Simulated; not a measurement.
Run report: C2H10OSi2, nudged elastic band (part 1 of 2)

- system: C2H10OSi2
- method: RKS PBE/STO-3G

It belongs to a series of runs on one base structure; here: band between the two ends. Figures and captions count atoms from 1; the log counts them from 0 in places.

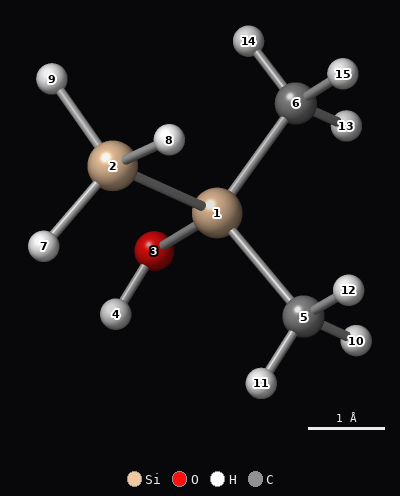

**Figure 1.** The structure as given in the input (ball-and-stick view, seen at a tilt; atoms are numbered from 1 in the order of the input). Bond lengths as drawn: C–H 1.10 Å, C–Si 1.89 to 1.90 Å, H–O 1.03 Å, H–Si 1.46 Å, O–Si 1.74 Å and Si–Si 2.28 Å.

Summary

- outcome: converged
- highest image above the start: 3.835 eV
- highest image above the end: 1.515 eV
- hardware: 1 thread of Intel Xeon (Sapphire Rapids), 192 GiB of memory available, shared host
- wall time: 22 min
- peak memory: 0.12 GiB

Notes

Whether the highest image is a saddle point, and of what order, was not checked.

Input
```yaml
crystal:
  periodic: [false, false, false]
  atoms:
    - { symbol: Si, position_ang: [-0.279927, -0.033024, -0.285129] }
    - { symbol: Si, position_ang: [1.660706, -1.21626, -0.075953] }
    - { symbol: O, position_ang: [-1.142407, -0.358172, -1.758258] }
    - { symbol: H, position_ang: [-0.483524, -0.026438, -2.484098] }
    - { symbol: C, position_ang: [0.111319, 1.818996, -0.138536] }
    - { symbol: C, position_ang: [-1.505442, -0.511135, 1.066646] }
    - { symbol: H, position_ang: [2.56398, -0.969137, -1.191566] }
    - { symbol: H, position_ang: [2.373041, -0.85234, 1.141268] }
    - { symbol: H, position_ang: [1.420544, -2.651202, -0.027404] }
    - { symbol: H, position_ang: [-0.805503, 2.4272, -0.21791] }
    - { symbol: H, position_ang: [0.807356, 2.158833, -0.924245] }
    - { symbol: H, position_ang: [0.577449, 2.04446, 0.835726] }
    - { symbol: H, position_ang: [-2.44486, 0.059343, 0.968706] }
    - { symbol: H, position_ang: [-1.75969, -1.583796, 1.020837] }
    - { symbol: H, position_ang: [-1.093141, -0.307326, 2.069815] }
basis:
  gaussian: { orbitals: STO-3G }
hamiltonian:
  xc: pbe
neb:
  order_check: false
  images: 9
  f_tol: 0.03
  max_iterations: 53
  final_atoms:
    - { symbol: Si, position_ang: [-1.17181853, 0.55154179, -0.55620126] }
    - { symbol: Si, position_ang: [2.09718268, -1.67478918, -0.46592349] }
    - { symbol: O, position_ang: [-1.50776007, 0.09405195, -2.02793115] }
    - { symbol: H, position_ang: [0.86872794, -0.88641962, -0.56299638] }
    - { symbol: C, position_ang: [-0.15109098, 2.08465669, -0.10688367] }
    - { symbol: C, position_ang: [-1.84651024, -0.27302558, 1.01208295] }
    - { symbol: H, position_ang: [2.92556719, -1.41636562, -1.63093506] }
    - { symbol: H, position_ang: [2.81142537, -1.28915501, 0.73949345] }
    - { symbol: H, position_ang: [1.75666618, -3.08567111, -0.40280203] }
    - { symbol: H, position_ang: [-0.79278509, 2.87106162, 0.32820423] }
    - { symbol: H, position_ang: [0.34821066, 2.50819839, -0.99409003] }
    - { symbol: H, position_ang: [0.6244745, 1.8404893, 0.63948231] }
    - { symbol: H, position_ang: [-2.41071674, -1.19030002, 0.77115302] }
    - { symbol: H, position_ang: [-1.02786506, -0.54519615, 1.70210374] }
    - { symbol: H, position_ang: [-2.52380682, 0.41092455, 1.55514236] }
  initial_path:
    images:
      - { positions_ang: [[-0.279927, -0.033024, -0.285129], [1.660706, -1.21626, -0.075953], [-1.142407, -0.358172, -1.758258], [-0.483524, -0.026438, -2.484098], [0.111319, 1.818996, -0.138536], [-1.505442, -0.511135, 1.066646], [2.56398, -0.969137, -1.191566], [2.373041, -0.85234, 1.141268], [1.420544, -2.651202, -0.027404], [-0.805503, 2.4272, -0.21791], [0.807356, 2.158833, -0.924245], [0.577449, 2.04446, 0.835726], [-2.44486, 0.059343, 0.968706], [-1.75969, -1.583796, 1.020837], [-1.093141, -0.307326, 2.069815]] }
      - { positions_ang: [[-0.30013795, 0.01152679, -0.26316452], [1.66428565, -1.24504907, -0.15038157], [-1.0586888, -0.34045687, -1.7490187], [-0.31970834, -0.21321278, -2.32764538], [0.08658861, 1.86366704, -0.10210543], [-1.53913166, -0.4800902, 1.07562971], [2.54971807, -1.00549884, -1.28566919], [2.4236368, -0.92393333, 1.04366912], [1.40095441, -2.67812066, -0.11517107], [-0.82701435, 2.4689875, -0.19390802], [0.78932167, 2.20339602, -0.87658228], [0.53713317, 2.08911329, 0.87485207], [-2.484642, -0.04757056, 0.90190919], [-1.69056516, -1.52954487, 1.12789358], [-1.23184913, -0.17321145, 2.03959149]] }
      - { positions_ang: [[-0.3203489, 0.05607758, -0.24120004], [1.66786529, -1.27383814, -0.22481015], [-0.97497061, -0.32274173, -1.73977941], [-0.15589268, -0.39998757, -2.17119275], [0.06185823, 1.90833807, -0.06567486], [-1.57282131, -0.4490454, 1.08461342], [2.53545614, -1.04186068, -1.37977237], [2.47423261, -0.99552665, 0.94607024], [1.38136481, -2.70503932, -0.20293814], [-0.8485257, 2.510775, -0.16990604], [0.77128734, 2.24795904, -0.82891955], [0.49681734, 2.13376657, 0.91397813], [-2.524424, -0.15448412, 0.83511239], [-1.62144032, -1.47529374, 1.23495016], [-1.37055725, -0.03909689, 2.00936797]] }
      - { positions_ang: [[-0.34055985, 0.10062836, -0.21923556], [1.67144494, -1.30262721, -0.29923872], [-0.89125241, -0.3050266, -1.73054011], [0.00792299, -0.58676235, -2.01474013], [0.03712784, 1.95300911, -0.02924429], [-1.60651097, -0.41800061, 1.09359713], [2.52119421, -1.07822252, -1.47387556], [2.52482841, -1.06711998, 0.84847136], [1.36177522, -2.73195798, -0.29070521], [-0.87003705, 2.5525625, -0.14590406], [0.75325302, 2.29252205, -0.78125683], [0.45650152, 2.17841986, 0.9531042], [-2.564206, -0.26139768, 0.76831558], [-1.55231547, -1.4210426, 1.34200674], [-1.50926538, 0.09501766, 1.97914446]] }
      - { positions_ang: [[-0.3607708, 0.14517915, -0.19727108], [1.67502458, -1.33141628, -0.37366729], [-0.80753421, -0.28731147, -1.72130081], [0.17173865, -0.77353714, -1.8582875], [0.01239746, 1.99768014, 0.00718628], [-1.64020062, -0.38695581, 1.10258084], [2.50693227, -1.11458436, -1.56797875], [2.57542421, -1.13871331, 0.75087248], [1.34218563, -2.75887665, -0.37847228], [-0.8915484, 2.59435, -0.12190208], [0.73521869, 2.33708507, -0.73359411], [0.41618569, 2.22307314, 0.99223026], [-2.603988, -0.36831124, 0.70151878], [-1.48319063, -1.36679147, 1.44906332], [-1.6479735, 0.22913221, 1.94892095]] }
      - { positions_ang: [[-0.38098176, 0.18972994, -0.1753066], [1.67860423, -1.36020535, -0.44809586], [-0.72381602, -0.26959634, -1.71206151], [0.33555431, -0.96031192, -1.70183488], [-0.01233293, 2.04235118, 0.04361685], [-1.67389028, -0.35591101, 1.11156455], [2.49267034, -1.1509462, -1.66208193], [2.62602002, -1.21030664, 0.6532736], [1.32259603, -2.78579531, -0.46623935], [-0.91305975, 2.6361375, -0.0979001], [0.71718436, 2.38164809, -0.68593138], [0.37586986, 2.26772643, 1.03135633], [-2.64377, -0.4752248, 0.63472197], [-1.41406579, -1.31254034, 1.5561199], [-1.78668163, 0.36324677, 1.91869744]] }
      - { positions_ang: [[-0.53914911, 0.26209231, -0.25148553], [1.76231992, -1.42312212, -0.45166139], [-0.88060483, -0.19686668, -1.77523544], [0.44218904, -0.94553346, -1.47406718], [-0.04008454, 2.05081228, 0.01351674], [-1.70841427, -0.33933393, 1.09166823], [2.57924971, -1.20403008, -1.65585256], [2.66310109, -1.22607631, 0.67051757], [1.40941006, -2.84577047, -0.45355188], [-0.88900482, 2.68312232, -0.01267923], [0.64338962, 2.40695815, -0.74756311], [0.42559079, 2.182279, 0.95298153], [-2.59715935, -0.61823984, 0.66200818], [-1.33682564, -1.1590715, 1.58531667], [-1.93410667, 0.37278232, 1.84598642]] }
      - { positions_ang: [[-0.69731647, 0.33445468, -0.32766446], [1.84603561, -1.48603888, -0.45522692], [-1.03739364, -0.12413702, -1.83840937], [0.54882376, -0.930755, -1.24629948], [-0.06783615, 2.05927338, -0.01658336], [-1.74293826, -0.32275684, 1.07177191], [2.66582908, -1.25711397, -1.64962318], [2.70018216, -1.24184598, 0.68776154], [1.49622409, -2.90574563, -0.44086442], [-0.86494989, 2.73010715, 0.07254163], [0.56959488, 2.43226821, -0.80919484], [0.47531171, 2.09683158, 0.87460672], [-2.5505487, -0.76125489, 0.68929439], [-1.2595855, -1.00560267, 1.61451343], [-2.0815317, 0.38231788, 1.77327541]] }
      - { positions_ang: [[-0.85548382, 0.40681705, -0.40384339], [1.9297513, -1.54895565, -0.45879244], [-1.19418245, -0.05140736, -1.9015833], [0.65545849, -0.91597654, -1.01853178], [-0.09558776, 2.06773448, -0.04668346], [-1.77746225, -0.30617975, 1.05187559], [2.75240845, -1.31019785, -1.64339381], [2.73726323, -1.25761566, 0.70500551], [1.58303812, -2.96572079, -0.42817696], [-0.84089495, 2.77709197, 0.1577625], [0.49580014, 2.45757827, -0.87082657], [0.52503264, 2.01138415, 0.79623192], [-2.50393804, -0.90426993, 0.7165806], [-1.18234535, -0.85213383, 1.6437102], [-2.22895674, 0.39185343, 1.70056439]] }
      - { positions_ang: [[-1.01365118, 0.47917942, -0.48002232], [2.01346699, -1.61187241, -0.46235797], [-1.35097126, 0.02132229, -1.96475723], [0.76209322, -0.90119808, -0.79076408], [-0.12333937, 2.07619559, -0.07678357], [-1.81198624, -0.28960266, 1.03197927], [2.83898782, -1.36328174, -1.63716443], [2.7743443, -1.27338533, 0.72224948], [1.66985215, -3.02569595, -0.41548949], [-0.81684002, 2.8240768, 0.24298337], [0.4220054, 2.48288833, -0.9324583], [0.57475357, 1.92593672, 0.71785712], [-2.45732739, -1.04728498, 0.74386681], [-1.1051052, -0.69866499, 1.67290697], [-2.37638178, 0.40138899, 1.62785338]] }
      - { positions_ang: [[-1.17181853, 0.55154179, -0.55620126], [2.09718268, -1.67478918, -0.46592349], [-1.50776007, 0.09405195, -2.02793115], [0.86872794, -0.88641962, -0.56299638], [-0.15109098, 2.08465669, -0.10688367], [-1.84651024, -0.27302558, 1.01208295], [2.92556719, -1.41636562, -1.63093506], [2.81142537, -1.28915501, 0.73949345], [1.75666618, -3.08567111, -0.40280203], [-0.79278509, 2.87106162, 0.32820423], [0.34821066, 2.50819839, -0.99409003], [0.6244745, 1.8404893, 0.63948231], [-2.41071674, -1.19030002, 0.77115302], [-1.02786506, -0.54519615, 1.70210374], [-2.52380682, 0.41092455, 1.55514236]] }
```

Launch command:
```bash
dft run input.yaml --threads 1 --pin off --max-ram 2048MiB --backend cpu --events-out ev --progress --plain --runs-dir out
```

The program's output
```
Engine: dft, x86_64-unknown-linux-gnu
Functional definition: PBE
  parameter kappa = 0.804
  parameter beta = 0.06672455060314922
  exchange = pbe_x(kappa = kappa, mu = beta*pi^2/3)
  correlation = pbe_c(beta = beta)
595 factors; integrals over basis functions are off by at most 1.4e-5 eV
mean field evaluation 1: about -19786.9269 eV, gradient 2.9e1 eV
mean field evaluation 2: about -19779.8296 eV, gradient 5.9e1 eV
mean field evaluation 4: about -19789.7236 eV, gradient 3.2e0 eV
mean field evaluation 8: about -19789.6424 eV, gradient 4.4e-2 eV
mean field -19789.64245561 eV, -727.2559463420 hartree, gradient 4.6e-5 eV, S^2 0.000000; 0 other end points of the search recorded, 0 dependent functions left out
the calculation of the forces begins
reference -19789.64248340 eV, -727.2559473636 hartree; 29, 29 occupied and 14, 14 virtual orbitals, 595 factors
599 factors; integrals over basis functions are off by at most 2.2e-5 eV
mean field evaluation 16: about -19780.0544 eV, gradient 4.3e1 eV
mean field -19787.32236563 eV, -727.1706846081 hartree, gradient 2.3e-5 eV, S^2 0.000000; 0 other end points of the search recorded, 0 dependent functions left out
[... from here on the field's lines of each further geometry are left out, up to the last ...]
NEB iter   1: max|band force component| = 5.731e0 eV/Å  barrier→ = 5.6543 eV  barrier← = 3.3342 eV  Δτ_max = 0.2000 Å  (296 SCF iters)
NEB iter   2: max|band force component| = 2.187e0 eV/Å  barrier→ = 4.1444 eV  barrier← = 1.8243 eV  Δτ_max = 0.1967 Å  (235 SCF iters)
NEB iter   3: max|band force component| = 3.163e0 eV/Å  barrier→ = 3.6624 eV  barrier← = 1.3423 eV  Δτ_max = 0.1013 Å  (224 SCF iters)
NEB iter   4: max|band force component| = 7.381e-1 eV/Å  barrier→ = 3.7523 eV  barrier← = 1.4322 eV  Δτ_max = 0.2000 Å  (226 SCF iters)
NEB iter   5: max|band force component| = 5.054e-1 eV/Å  barrier→ = 4.0480 eV  barrier← = 1.7279 eV  Δτ_max = 0.2000 Å  (227 SCF iters)
NEB iter   6: max|band force component| = 6.978e-1 eV/Å  barrier→ = 4.4455 eV  barrier← = 2.1254 eV  Δτ_max = 0.1005 Å  (235 SCF iters)
NEB iter   7: max|band force component| = 9.169e-1 eV/Å  barrier→ = 4.4863 eV  barrier← = 2.1662 eV  Δτ_max = 0.0501 Å  (227 SCF iters)
NEB iter   8: max|band force component| = 1.001e0 eV/Å  barrier→ = 4.3575 eV  barrier← = 2.0374 eV  Δτ_max = 0.0501 Å  (233 SCF iters)
NEB iter   9: max|band force component| = 1.519e0 eV/Å  barrier→ = 4.1824 eV  barrier← = 1.8624 eV  Δτ_max = 0.1000 Å  (227 SCF iters)
NEB iter  10: max|band force component| = 2.041e0 eV/Å  barrier→ = 3.9620 eV  barrier← = 1.6419 eV  Δτ_max = 0.0999 Å  (225 SCF iters)
NEB iter  11: max|band force component| = 2.152e0 eV/Å  barrier→ = 3.7019 eV  barrier← = 1.3818 eV  Δτ_max = 0.1009 Å  (222 SCF iters)
NEB iter  12: max|band force component| = 8.453e-1 eV/Å  barrier→ = 3.3798 eV  barrier← = 1.0598 eV  Δτ_max = 0.1988 Å  (200 SCF iters)
NEB iter  13: max|band force component| = 1.036e0 eV/Å  barrier→ = 3.0683 eV  barrier← = 0.7482 eV  Δτ_max = 0.1013 Å  (227 SCF iters)
NEB iter  14: max|band force component| = 1.433e0 eV/Å  barrier→ = 2.9584 eV  barrier← = 0.6383 eV  Δτ_max = 0.0501 Å  (214 SCF iters)
NEB iter  15: max|band force component| = 2.154e0 eV/Å  barrier→ = 2.9280 eV  barrier← = 0.6079 eV  CI = image 5  Δτ_max = 0.1007 Å  (215 SCF iters)
NEB iter  16: max|band force component| = 5.962e-1 eV/Å  barrier→ = 2.7955 eV  barrier← = 0.4754 eV  CI = image 6  Δτ_max = 0.2000 Å  (212 SCF iters)
NEB iter  17: max|band force component| = 1.696e0 eV/Å  barrier→ = 2.9051 eV  barrier← = 0.5850 eV  CI = image 5  Δτ_max = 0.1010 Å  (218 SCF iters)
NEB iter  18: max|band force component| = 6.396e-1 eV/Å  barrier→ = 2.8198 eV  barrier← = 0.4997 eV  CI = image 6  Δτ_max = 0.1993 Å  (216 SCF iters)
NEB iter  19: max|band force component| = 1.805e0 eV/Å  barrier→ = 2.9821 eV  barrier← = 0.6620 eV  CI = image 5  Δτ_max = 0.2000 Å  (220 SCF iters)
NEB iter  20: max|band force component| = 1.379e0 eV/Å  barrier→ = 2.8747 eV  barrier← = 0.5546 eV  CI = image 6  Δτ_max = 0.1991 Å  (218 SCF iters)
NEB iter  21: max|band force component| = 1.656e0 eV/Å  barrier→ = 2.7301 eV  barrier← = 0.4100 eV  CI = image 5  Δτ_max = 0.2000 Å  (220 SCF iters)
NEB iter  22: max|band force component| = 2.351e0 eV/Å  barrier→ = 2.8545 eV  barrier← = 0.5344 eV  CI = image 6  Δτ_max = 0.1987 Å  (209 SCF iters)
NEB iter  23: max|band force component| = 6.353e-1 eV/Å  barrier→ = 2.7269 eV  barrier← = 0.4068 eV  CI = image 6  Δτ_max = 0.1987 Å  (220 SCF iters)
NEB iter  24: max|band force component| = 1.344e0 eV/Å  barrier→ = 2.7820 eV  barrier← = 0.4619 eV  CI = image 5  Δτ_max = 0.2000 Å  (217 SCF iters)
NEB iter  25: max|band force component| = 1.125e0 eV/Å  barrier→ = 2.8704 eV  barrier← = 0.5503 eV  CI = image 6  Δτ_max = 0.1996 Å  (224 SCF iters)
NEB iter  26: max|band force component| = 1.448e0 eV/Å  barrier→ = 3.0307 eV  barrier← = 0.7106 eV  CI = image 6  Δτ_max = 0.1971 Å  (221 SCF iters)
NEB iter  27: max|band force component| = 1.604e0 eV/Å  barrier→ = 2.9986 eV  barrier← = 0.6785 eV  CI = image 6  Δτ_max = 0.2000 Å  (219 SCF iters)
NEB iter  28: max|band force component| = 2.069e0 eV/Å  barrier→ = 3.3568 eV  barrier← = 1.0367 eV  CI = image 6  Δτ_max = 0.1970 Å  (222 SCF iters)
NEB iter  29: max|band force component| = 2.283e0 eV/Å  barrier→ = 3.4825 eV  barrier← = 1.1624 eV  CI = image 6  Δτ_max = 0.1968 Å  (220 SCF iters)
NEB iter  30: max|band force component| = 2.431e0 eV/Å  barrier→ = 3.5962 eV  barrier← = 1.2762 eV  CI = image 6  Δτ_max = 0.2000 Å  (224 SCF iters)
NEB iter  31: max|band force component| = 2.501e0 eV/Å  barrier→ = 3.7273 eV  barrier← = 1.4073 eV  CI = image 6  Δτ_max = 0.2000 Å  (225 SCF iters)
NEB iter  32: max|band force component| = 2.630e0 eV/Å  barrier→ = 3.8318 eV  barrier← = 1.5117 eV  CI = image 6  Δτ_max = 0.2000 Å  (224 SCF iters)
NEB iter  33: max|band force component| = 2.144e0 eV/Å  barrier→ = 4.0102 eV  barrier← = 1.6901 eV  CI = image 6  Δτ_max = 0.2000 Å  (218 SCF iters)
NEB iter  34: max|band force component| = 1.099e0 eV/Å  barrier→ = 4.0261 eV  barrier← = 1.7060 eV  CI = image 6  Δτ_max = 0.1986 Å  (223 SCF iters)
NEB iter  35: max|band force component| = 6.274e-1 eV/Å  barrier→ = 3.9357 eV  barrier← = 1.6156 eV  CI = image 6  Δτ_max = 0.2000 Å  (220 SCF iters)
NEB iter  36: max|band force component| = 6.366e-1 eV/Å  barrier→ = 3.9034 eV  barrier← = 1.5833 eV  CI = image 6  Δτ_max = 0.0998 Å  (222 SCF iters)
NEB iter  37: max|band force component| = 4.221e-1 eV/Å  barrier→ = 3.8875 eV  barrier← = 1.5674 eV  CI = image 6  Δτ_max = 0.2000 Å  (221 SCF iters)
NEB iter  38: max|band force component| = 3.278e-1 eV/Å  barrier→ = 3.8619 eV  barrier← = 1.5418 eV  CI = image 6  Δτ_max = 0.1982 Å  (226 SCF iters)
NEB iter  39: max|band force component| = 2.337e-1 eV/Å  barrier→ = 3.8430 eV  barrier← = 1.5229 eV  CI = image 6  Δτ_max = 0.1235 Å  (223 SCF iters)
NEB iter  40: max|band force component| = 1.574e-1 eV/Å  barrier→ = 3.8379 eV  barrier← = 1.5178 eV  CI = image 6  Δτ_max = 0.0534 Å  (217 SCF iters)
NEB iter  41: max|band force component| = 1.190e-1 eV/Å  barrier→ = 3.8359 eV  barrier← = 1.5158 eV  CI = image 6  Δτ_max = 0.0457 Å  (208 SCF iters)
```
